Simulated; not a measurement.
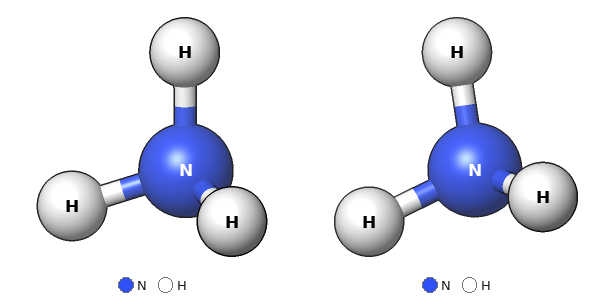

Both panels show the same species.

The computed structure is the end point of a PBE0-D4/def2-TZVP optimisation.

Give the formula.

Answer. NH₃, 4 atoms: 1 nitrogen and 3 hydrogen.

Give the symmetry (Schoenflies symbol).

Answer. C3v.

How many sets of symmetry-equivalent atoms are there?

Answer. 2: 1 N, 3 H.

How many bonds of each kind are drawn?

Answer. 3 N–H. Sticks follow a distance rule.

More results for the same structure follow; atom numbers are the same in all pictures, views and colours differ.

**Electronic properties**

Level of theory: RKS PBE0-D4/def2-TZVPP.

Predict the main results.

- HOMO energy (Kohn–Sham orbital): −7.58 eV
- LUMO energy (Kohn–Sham orbital): 1.03 eV
- HOMO–LUMO gap: 8.62 eV

**Charges**

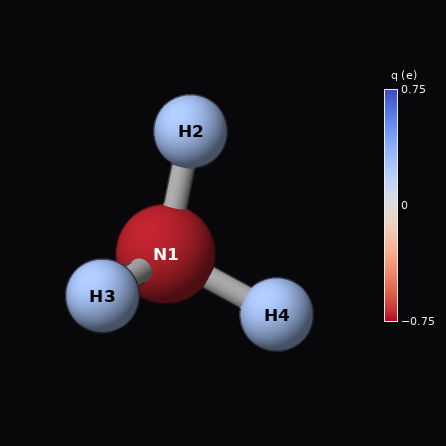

Atoms are coloured by their Mulliken charges. Method: RKS PBE0-D4/def2-TZVP.

Give the Mulliken charges atom by atom.

```tsv
atom	value (e)
N1	−0.70
H2	0.23
H3	0.23
H4	0.23
```

**Thermal motion**

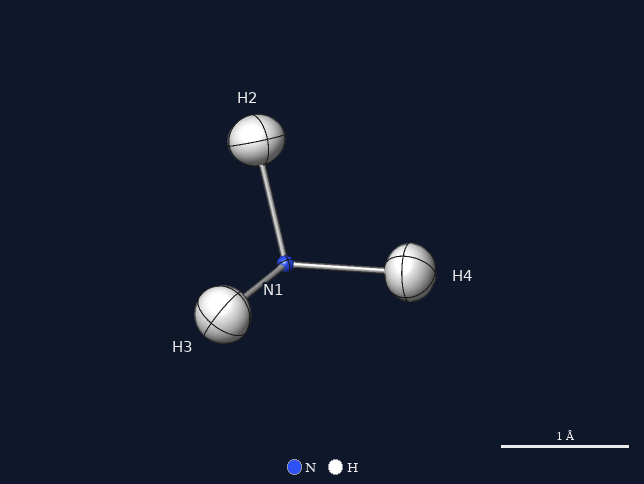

Displacement ellipsoids at the 50 % level, enlarged 2 times, from the internal vibrations of the free molecule (harmonic, no overall translation or rotation; no half-axis is drawn under 0.075 Å). Vibrations computed with RKS PBE0-D4/def2-TZVP. Temperature: 600 K.

Which atom has the largest mean-square displacement?

Answer. H2, H3, H4, with U_eq = 0.0054 Å².

List U_eq and the three principal root-mean-square amplitudes for each kind of atom.

```
      atom  U_eq (Å²)   rms amplitudes (Å)
        N1    0.00012  0.008, 0.008, 0.015
H2, H3, H4     0.0054  0.066, 0.076, 0.079
```

Mulliken values depend strongly on the basis set and can even reverse the polarity of a bond.

Wall times with 4 atoms in the input: PBE0-D4/def2-TZVPP, 0.15 s; PBE0-D4/def2-TZVP relaxation, 0.55 s; PBE0-D4/def2-TZVP vibrational analysis, 1.1 s. They ran on 8 threads of Arm Neoverse V2. Launch command: `dft run in.yaml --threads 8 --pin off --events-out ev --progress --plain --max-ram 19148MiB`. This isn't a like-for-like benchmark. The hosts were shared, so the times are rough. The program was a development build.
